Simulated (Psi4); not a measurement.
**C3H9N (propylamine): BHLYP/def2-SVP**

What is the vertical singlet–triplet gap of C3H9N (propylamine) at BHLYP/def2-SVP? 

The results are computed with Psi4 1.11.

1 further run of the same task is left out (set aside as unsound or not needed).

## (1) The system as given

C3H9N: 13 atoms, total charge 0, spin state singlet. As SMILES, `CCCN`. Geometry: relaxed at PBE0-D4/def2-TZVP. This is one conformer, not always the lowest.

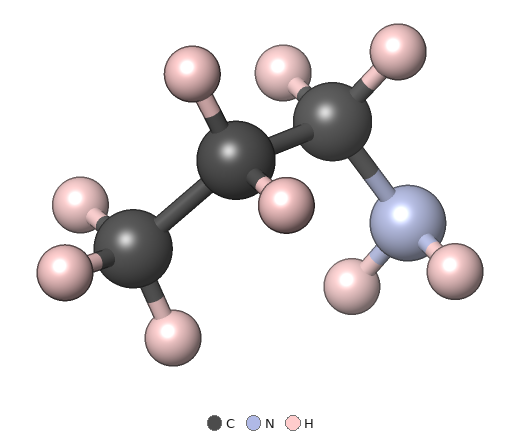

The structure, seen from a chosen angle (carbon dark grey, nitrogen light blue, hydrogen pink).

## (2) Energy and forces at BHLYP/def2-SVP

The input, c3h9n.xyz:

```xyz
13
C3H9N
C     -1.377900     0.221800     0.509700
C     -0.298300    -0.788700     0.163000
C      1.099100    -0.182300     0.067600
N      1.304000     0.822500    -0.961500
H     -2.359000    -0.251500     0.588100
H     -1.167200     0.709300     1.466500
H     -1.456900     1.003200    -0.251000
H     -0.539700    -1.277600    -0.788900
H     -0.282600    -1.582700     0.918600
H      1.361700     0.270300     1.030600
H      1.826800    -0.983100    -0.098000
H      1.066200     0.451400    -1.873800
H      0.709100     1.626300    -0.805800
```

The input, calc.py:

```python
import psi4

psi4.set_memory('1600 MB')
psi4.set_num_threads(1)
psi4.core.set_output_file('run.log', False)

with open('c3h9n.xyz') as f:
    atoms = ''.join(f.readlines()[2:])
mol = psi4.geometry('0 1\n' + atoms + 'symmetry c1')

psi4.set_options({
    'basis': 'def2-SVP',
    'puream': True,
    'e_convergence': 1e-09,
    'd_convergence': 1e-08,
    'scf_type': 'pk',
    'dft_radial_points': 99,
    'dft_spherical_points': 590,
})

energy_value, wavefunction = psi4.gradient("bhhlyp", molecule=mol, return_wfn=True)
psi4.oeprop(wavefunction, "MAYER_INDICES", "MULLIKEN_CHARGES", "DIPOLE", title="BHHLYP")
print('gradient / Eh bohr^-1')
print(energy_value.np.round(6))
print(f'energy = {wavefunction.energy():.10f} Eh')
```

Launch:

```console
$ python calc.py
```

run.log:

```text
[...]
  Running in c1 symmetry.
[...]
  Nuclear repulsion =  133.634733854734606
[...]
  Multiplicity = 1
[...]
  Nalpha       = 17
  Nbeta        = 17
[...]
    Number of basis functions: 101
[...]
   @RKS iter   1:  -173.96378802506879   -2.83880e-01   7.15337e-03 ADIIS/DIIS
[...]
   @RKS iter  11:  -174.24164483139958   -2.84217e-12   7.85988e-09 DIIS
[...]
    Orbital Energies [Eh]
    ---------------------
    Doubly Occupied:
       1A    -14.775113     2A    -10.605256     3A    -10.582895
       4A    -10.582402     5A     -0.988009     6A     -0.866234
       7A     -0.757710     8A     -0.664258     9A     -0.567006
      10A     -0.524804    11A     -0.506868    12A     -0.481905
      13A     -0.445511    14A     -0.419727    15A     -0.399621
      16A     -0.391867    17A     -0.293835
[...]
  @RKS Final Energy:  -174.24164483139958
   => Energetics <=
    Nuclear Repulsion Energy =            133.6347338547346055
    One-Electron Energy =                -498.1412757766182153
    Two-Electron Energy =                 204.0429126847343468
    DFT Exchange-Correlation Energy =     -13.7780155942503519
    Empirical Dispersion Energy =           0.0000000000000000
    VV10 Nonlocal Energy =                  0.0000000000000000
    Total Energy =                       -174.2416448313995829
[...]
  -Total Gradient:
     Atom            X                  Y                   Z
    ------   -----------------  -----------------  -----------------
       1        0.000634091746     0.000715839521     0.000025379753
       2       -0.000929094521    -0.001034002720    -0.000341794236
       3       -0.001422969942    -0.002592177967     0.003102923045
       4        0.002893002531     0.001942761909    -0.001466358716
       5        0.000739993574     0.000232743611    -0.000133091707
       6        0.000064053197    -0.000345946450    -0.000423175841
       7       -0.000255166027    -0.000399316103     0.000337896641
       8        0.000235411847     0.000356989451     0.000269422525
       9        0.000138220415     0.000145769238     0.000042321721
      10       -0.000183972912     0.000385643813    -0.000519929149
      11       -0.000165187498     0.000493168897    -0.000375219768
      12       -0.000350978880    -0.001201393442    -0.001476348499
[...]
 Multipole Moments:
 ------------------------------------------------------------------------------------
     Multipole            Electronic (a.u.)      Nuclear  (a.u.)        Total (a.u.)
 ------------------------------------------------------------------------------------
 L = 1.  Multiply by 2.5417464519 to convert [e a0] to [Debye]
 Dipole X            :          1.7850091           -2.2900075           -0.5049984
 Dipole Y            :          0.2586020           -0.3905031           -0.1319011
 Dipole Z            :         -0.8450894            0.8046040           -0.0404854
 Magnitude           :                                                    0.5235077
[...]
```

Standard output:

```text
gradient / Eh bohr^-1
[[ 6.340e-04  7.160e-04  2.500e-05]
 [-9.290e-04 -1.034e-03 -3.420e-04]
 [-1.423e-03 -2.592e-03  3.103e-03]
 [ 2.893e-03  1.943e-03 -1.466e-03]
 [ 7.400e-04  2.330e-04 -1.330e-04]
 [ 6.400e-05 -3.460e-04 -4.230e-04]
 [-2.550e-04 -3.990e-04  3.380e-04]
 [ 2.350e-04  3.570e-04  2.690e-04]
 [ 1.380e-04  1.460e-04  4.200e-05]
 [-1.840e-04  3.860e-04 -5.200e-04]
 [-1.650e-04  4.930e-04 -3.750e-04]
 [-3.510e-04 -1.201e-03 -1.476e-03]
 [-1.399e-03  1.297e-03  9.600e-04]]
energy = -174.2416448314 Eh
```

Wall time 66 s (1 thread of Intel Xeon Platinum 8375C at 2.90GHz (Ice Lake), shared host); peak memory 0.76 GiB.

## (3) The triplet

The input, calc.dat:

```
memory 1.6 GB

molecule {
  0 3
  C     -2.60385363     0.41914125     0.96319341
  C     -0.56370530    -1.49042699     0.30802536
  C      2.07699798    -0.34449707     0.12774549
  N      2.46420287     1.55429974    -1.81697167
  H     -4.45786393    -0.47526612     1.11134793
  H     -2.20568833     1.34038274     2.77128336
  H     -2.75314199     1.89577325    -0.47432126
  H     -1.01988519    -2.41431410    -1.49080494
  H     -0.53403660    -2.99086954     1.73590242
  H      2.57324006     0.51079297     1.94755174
  H      3.45215168    -1.85778975    -0.18519316
  H      2.01482599     0.85302237    -3.54096881
  H      1.34000479     3.07326160    -1.52274131
  units bohr
  symmetry c1
}

set {
  reference            uks
  puream               true
  e_convergence        1e-09
  d_convergence        1e-08
  scf_type             pk
  dft_radial_points    99
  dft_spherical_points 590
  maxiter              200
}

gradient('bhhlyp/def2-SVP')
print_variables()
```

Launch:

```console
$ psi4 -n 1 calc.dat calc.out
```

calc.out:

```text
[...]
  Running in c1 symmetry.
[...]
  Nuclear repulsion =  133.634733903478917
[...]
  Multiplicity = 3
[...]
  Nalpha       = 18
  Nbeta        = 16
[...]
    Number of basis functions: 101
[...]
   @UKS iter   1:  -173.76658293628344   -8.66754e-02   6.01711e-03 ADIIS/DIIS
[...]
   @UKS iter  17:  -173.99833240780563   -4.68958e-12   3.47168e-09 DIIS
[...]
   @S^2 Observed:                2.004984434E+00
[...]
  @UKS Final Energy:  -173.99833240780563
   => Energetics <=
    Nuclear Repulsion Energy =            133.6347339034789172
    One-Electron Energy =                -496.3652877840434030
    Two-Electron Energy =                 202.4480215798797644
    DFT Exchange-Correlation Energy =     -13.7158001071209483
    Empirical Dispersion Energy =           0.0000000000000000
    VV10 Nonlocal Energy =                  0.0000000000000000
    Total Energy =                       -173.9983324078056341
[...]
 Multipole Moments:
 ------------------------------------------------------------------------------------
     Multipole            Electronic (a.u.)      Nuclear  (a.u.)        Total (a.u.)
 ------------------------------------------------------------------------------------
 L = 1.  Multiply by 2.5417464519 to convert [e a0] to [Debye]
 Dipole X            :          2.7066370           -2.2900075            0.4166295
 Dipole Y            :         -0.1786872           -0.3905031           -0.5691903
 Dipole Z            :         -0.0585606            0.8046040            0.7460434
 Magnitude           :                                                    1.0267125
[...]
  -Total Gradient:
     Atom            X                  Y                   Z
    ------   -----------------  -----------------  -----------------
       1        0.003216838099     0.000213038255    -0.003577103440
       2        0.018565291578    -0.006721167423     0.014814739324
       3       -0.044282270245     0.003958968030    -0.021079055739
       4        0.029447784957     0.049702411793    -0.041954725142
       5        0.001516304745     0.004638031720    -0.001293423102
       6        0.000413122046    -0.001103822567     0.001306516835
       7       -0.001752106017    -0.001778170278     0.000919567685
       8       -0.001642728793    -0.001693491929    -0.000967474800
       9       -0.007143693751    -0.002029726647    -0.001455763693
      10        0.002631332976    -0.001624117488     0.002107536061
      11        0.002047631696     0.000063917060     0.004560872947
      12       -0.012532001857     0.017270104216     0.056964161490
[...]
```

Wall time 1.8 min (1 thread of Intel Xeon Platinum 8375C at 2.90GHz (Ice Lake), shared host); peak memory 0.76 GiB.

## (4) What came out

Level: BHLYP/def2-SVP.

| quantity | value |
| --- | --- |
| singlet: total energy | -174.24164 Eh |
| singlet: dipole moment | 1.33 D |
| singlet: HOMO energy | -8.00 eV |
| singlet: LUMO energy | 2.38 eV |
| singlet: HOMO–LUMO gap | 10.38 eV |
| singlet: largest force on an atom | 0.220 eV/Å |
| triplet: total energy | -173.99833 Eh |
| triplet: dipole moment | 2.61 D |
| triplet: HOMO energy (highest over α and β) | -1.28 eV |
| triplet: ⟨S²⟩ | 2.005 |
| triplet: largest force on an atom | 3.671 eV/Å |
| vertical energy of the triplet above the singlet | 6.621 eV |

**Reading.** At this shape the triplet lies 6.62 eV (153 kcal/mol) above the singlet. Mulliken charges (singlet) run from -0.28 on N4 to +0.10 on H13; they depend strongly on the basis.
